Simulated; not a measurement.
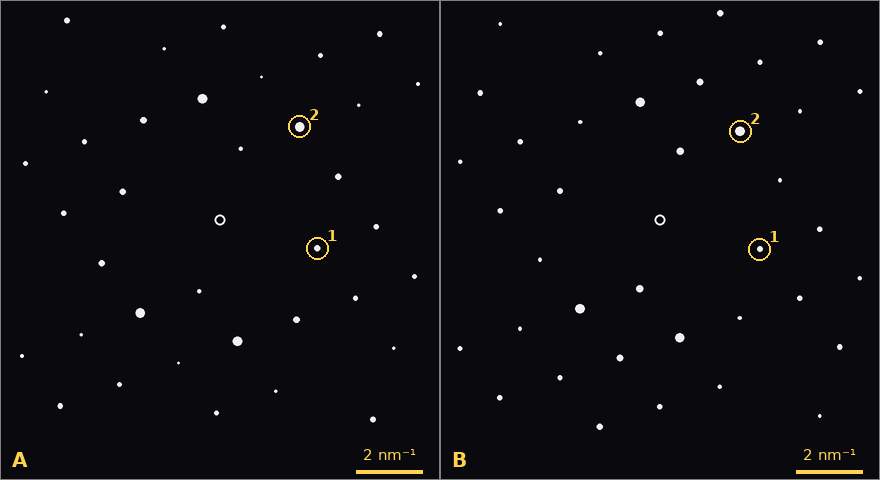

Kinematic electron diffraction patterns (120 kV, B = 0.5 Å², same scale) along [101] of the run's own cell, for the start and the end of one relaxation of AlSe3 with the program, DFT, PAW plane waves, pbe. k mesh 5×5×5. The start is a generated model structure, and the relaxation ends in the nearest stationary point of its symmetry, not necessarily the ground state. Spot 1 is -1 -2 1 and spot 2 is 1 -1 -1 in both.

Start structure:

```
CELL_PARAMETERS angstrom
3.15017 5.45625 0.00000
-3.15017 5.45625 0.00000
0.00000 -3.63750 5.57147
ATOMIC_POSITIONS crystal
Al 0.00000 0.00000 0.00000
Al 0.50000 0.50000 0.50000
Se 0.87800 0.62200 0.75000
Se 0.25000 0.87800 0.75000
Se 0.62200 0.25000 0.75000
Se 0.12200 0.37800 0.25000
Se 0.75000 0.12200 0.25000
Se 0.37800 0.75000 0.25000
```

**Which pattern belongs to the start structure, and which to the relaxed one?**

B is the start: its cell gives d(1) = 3.150 Å, d(2) = 2.742 Å and an angle of 64.2°. A is the relaxed structure, with d(1) = 3.236 Å (+2.7 %), d(2) = 2.674 Å (-2.5 %) and 65.6°.

**Name reflections whose intensity changes strongly on relaxation.**

2 0 -2 goes from 26 to 0.044 % of the strongest spot; 1 0 -1 goes from 33 to 2.8 % of the strongest spot; 0 2 0 goes from 2.1 to 20 % of the strongest spot.

**Summarise the relaxation behind the change.**

The volume changed by -10.1 % to 21.52 Å³ an atom; with the mean shift removed, the atoms moved by up to 0.45 Å relative to the cell; the space group stayed R-3c (No. 167); the free energy fell by 250 meV an atom. Relaxed cell: a = 6.471 Å, b = 6.471 Å, c = 6.042 Å, α = 122.38°, β = 122.38°, γ = 60.00°.

Run time: the run behind this (8 atoms in its input) took 4.7 min on 2 threads (processor not recorded). Launch command: `dft run input.yaml --threads 2 --pin off --max-ram 2560MiB --backend cpu --events-out ev --progress --plain --runs-dir out`. The program was a development build.
